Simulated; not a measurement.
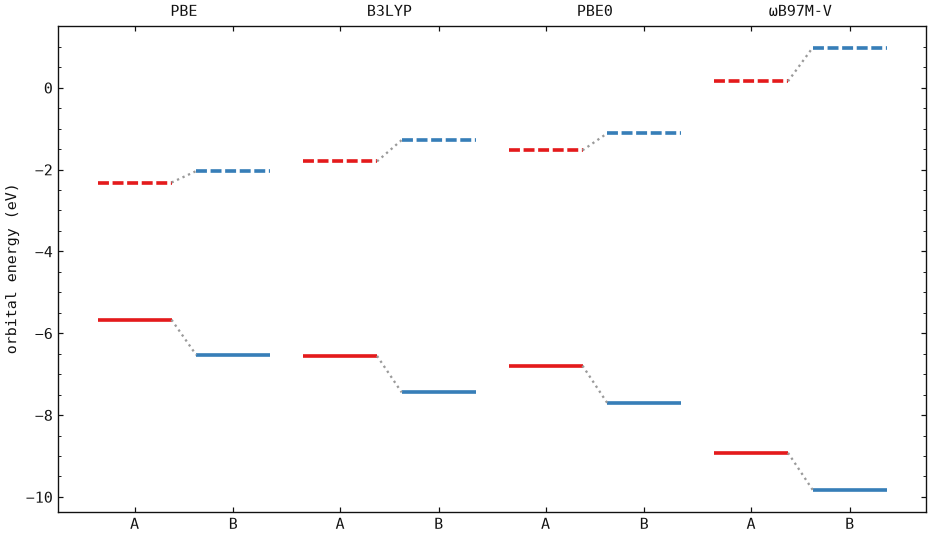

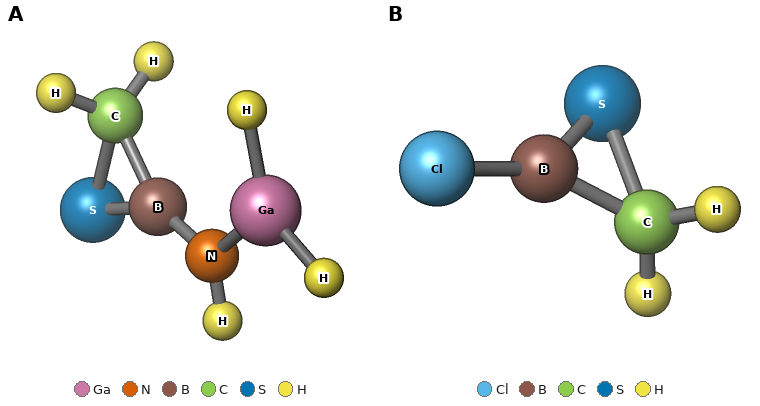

One change: A, CH₅BGaNS (SMILES [GaH2][NH]B1CS1), becomes B, CH₂BClS (SMILES ClB1CS1). GaNH₃ (bound through N) on B is replaced by Cl. HOMO (solid) and LUMO (dashed) computed in def2-TZVPP at PBE0-D4/def2-TZVP geometries, both minima by their frequencies, gas phase. Empty levels above zero depend strongly on the basis.

Question: What does the change do to HOMO and LUMO?

Answer: PBE: the HOMO falls by 0.86 eV, the LUMO rises by 0.28 eV, and the separation goes from 3.35 to 4.49 eV. B3LYP: the HOMO falls by 0.89 eV, the LUMO rises by 0.52 eV, and the separation goes from 4.75 to 6.17 eV. PBE0: the HOMO falls by 0.91 eV, the LUMO rises by 0.42 eV, and the separation goes from 5.26 to 6.59 eV. ωB97M-V: the HOMO falls by 0.91 eV, the LUMO rises by 0.82 eV, and the separation goes from 9.08 to 10.80 eV.

Question: Do the functionals agree on the effect?

Answer: They agree on the direction for both levels; the HOMO shift lies between −0.91 and −0.86 eV and the LUMO shift between 0.28 and 0.82 eV, while the separations themselves differ by up to 6.3 eV between functionals.

Known limits of this run: one conformer of each flexible molecule.
